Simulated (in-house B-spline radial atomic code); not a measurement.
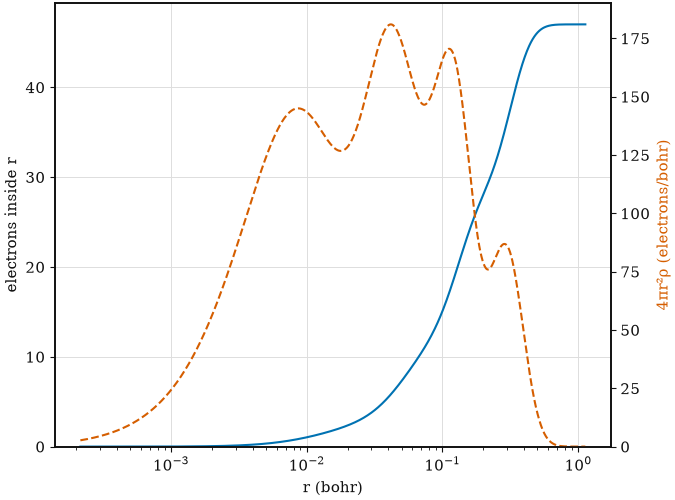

The neptunium ion Np⁴⁶⁺ in the configuration [Kr] 4d10 4f1 (open shells shared over both j by 2j + 1). Computed with an in-house B-spline radial code: Dirac-Hartree-Fock, average of configuration, Fermi nucleus, basis-set limit.

The plot shows the number of electrons inside radius r (solid) and the radial density 4πr²ρ (dashed).

**Read the plot.**

The count levels off at 47 electrons. Half of them lie within 0.153 bohr, 90 % within 0.383 bohr and 99 % within 0.543 bohr. The radial density has minima at 0.018, 0.074 and 0.22 bohr, where the count stands at 2.1, 11.0 and 29.3; these part the shells that the density resolves.

Time and hardware: a run of the calculation behind this needed 1.4 s of wall time on one thread (processor not recorded).
